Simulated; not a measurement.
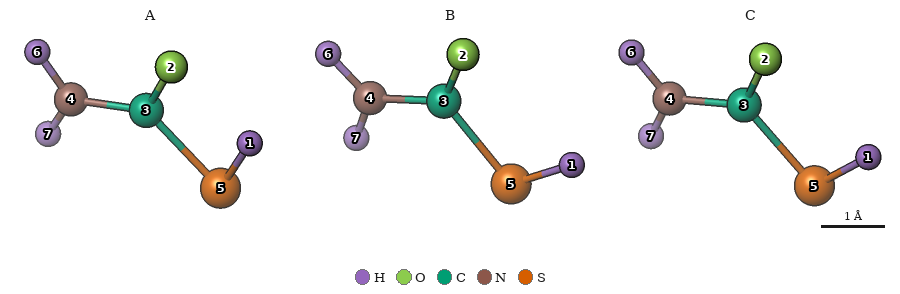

3 geometries from one relaxation of CH₃NOS (started from a transition state, displaced along its imaginary mode), in shuffled order. Style: ball-and-stick. Shown from a free direction.

Computed with an electronic-structure code, RKS PBE0-D4/def2-TZVP. Settings: force threshold 0.005 eV/Å; at most 200 steps.

### Put them in the order of the run, from the start to the converged end.

A, C, B. They are steps 0, 2, 7, at +15.8 kcal/mol, +1.69 kcal/mol relative to the last. Over 7 geometry steps the energy falls by 15.8 kcal/mol. The largest force component goes from 2.3 to 0.0031 eV/Å. H1 moves most after the best rigid fit: 0.50 Å. Largest moves by element: H 0.50 Å, O 0.26 Å, C 0.19 Å, S 0.17 Å, N 0.03 Å. Near-neighbour distances that change, for instance: H1–S5 1.289 → 1.339 Å, C3–S5 1.770 → 1.801 Å, C3–N4 1.337 → 1.351 Å, N4–H7 0.997 → 1.003 Å. Among the angles between lasting bonds that change: H1–S5–C3 70.0° → 92.5°, N4–C3–S5 125.3° → 112.1°, O2–C3–S5 112.0° → 123.2°. Cost: 20 s on 2 threads of Intel Xeon 6975P-C, with other jobs on the host.
